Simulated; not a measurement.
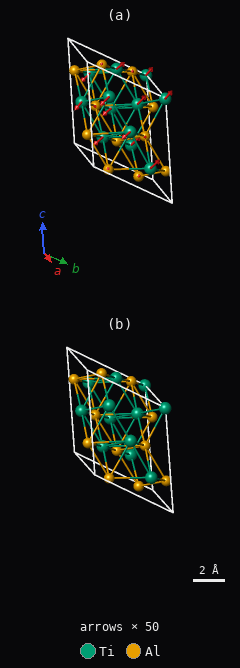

The structure of solid Ti8Al7 (a generated structure, set up in P1) (coarse preliminary run) before (top) and after (bottom) a relaxation, at one scale. The red arrows give the displacements (the part carried along by the change of the cell is left out), 50 times their true length.

The picture is a ball-and-stick view of the cell of the calculation, seen slightly off an axis.

Case: 1 of 8 Al atoms taken out at random, relaxed further on a centred mesh.

Computed with DFT PBE, scalar-relativistic, plane waves, PAW.

Input file:
```yaml
crystal:
  lattice:
    - [0.0007934747, 5.6331536943, 4.0203201636]
    - [5.6268656222, 0.000327346, -4.0196748198]
    - [-5.626888176, -0.0012370495, -4.019706045]
  atoms:
    - { symbol: Ti, position: [0.0005150314, 0.5081585574, 0.5083602911] }
    - { symbol: Ti, position: [0.5029380269, 0.2596848525, 0.2599164596] }
    - { symbol: Ti, position: [0.0003623733, 0.7429252129, 0.2407312418] }
    - { symbol: Ti, position: [0.0003848914, 0.2595828092, 0.7574492367] }
    - { symbol: Ti, position: [0.5027749675, 0.0102475913, 0.508355101] }
    - { symbol: Ti, position: [0.5028498226, 0.4944510151, 0.9924997963] }
    - { symbol: Ti, position: [0.0005665704, 0.9922866149, 0.9923860921] }
    - { symbol: Ti, position: [0.5029660235, 0.7430889348, 0.7432921672] }
    - { symbol: Al, position: [0.2459484247, 0.2483036375, 0.4976378447] }
    - { symbol: Al, position: [0.7516446121, 0.0013133079, 0.2503674483] }
    - { symbol: Al, position: [0.2516071484, 0.5012428426, 0.250370685] }
    - { symbol: Al, position: [0.2516870853, 0.001323121, 0.7503572129] }
    - { symbol: Al, position: [0.7519003268, 0.7543243809, 0.4976052036] }
    - { symbol: Al, position: [0.7514683078, 0.2482907284, 0.0031603937] }
    - { symbol: Al, position: [0.2574750013, 0.7542977858, 0.0032000684] }
  symmetry: { detect: false }
basis:
  ecutwfc: 420
kpoints:
  mp_grid: { grid: [4, 4, 4] }
hamiltonian:
  xc: pbe
scf:
  occupations: { method: gaussian, width: 0.1 }
  lower_state_search: "off"
output:
  forces: true
  stress: true
  eigenvalues: true
relax:
  adjacent_minimum: "off"
  f_tol: 0.04
  max_steps: 25
  cell: { stress_tol: 0.3 }
```

Launched with:
```bash
dft run input.yaml --threads 4 --pin off --max-ram 9216MiB --backend cpu --events-out ev --progress --plain --runs-dir out
```

Describe what moved and what it gained.

The largest moves relative to the cell, 0.021 Å, are those of Ti2, Ti3 and Ti4. Ti3 goes along [0 1 1]. Largest moves by element: Ti 0.021 Å, Al 0.004 Å. The volume changes by −0.1 %, with a 6.921 → 6.917 Å (−0.1 %), b 6.915 → 6.916 Å (0.0 %), c 6.915 → 6.917 Å (0.0 %), α 108.9° → 110.5°, β 109.8° → 109.0°, γ 109.7° → 109.0°. Some distances before and after: Ti1–Al14 2.859 → 2.828 Å, Ti1–Al10 2.868 → 2.839 Å, Ti1–Al11 2.881 → 2.854 Å, Ti1–Ti3 2.830 → 2.857 Å. The space group stays I4/mmm (No. 139). After 2 accepted moves (3 points after the start) the energy has fallen by 2.6 meV per atom. Largest force component: 0.12 eV/Å at the start, 0.016 eV/Å at the end. The pressure goes from −0.23 to −0.11 GPa. At 1 point the geometry stayed and the basis and grid were re-selected for the new cell (energy shift of less than 0.05 meV per atom at most each time). Cost: 76 s on 4 threads of Arm Neoverse V2 (shared host), peak memory 1.1 GiB.
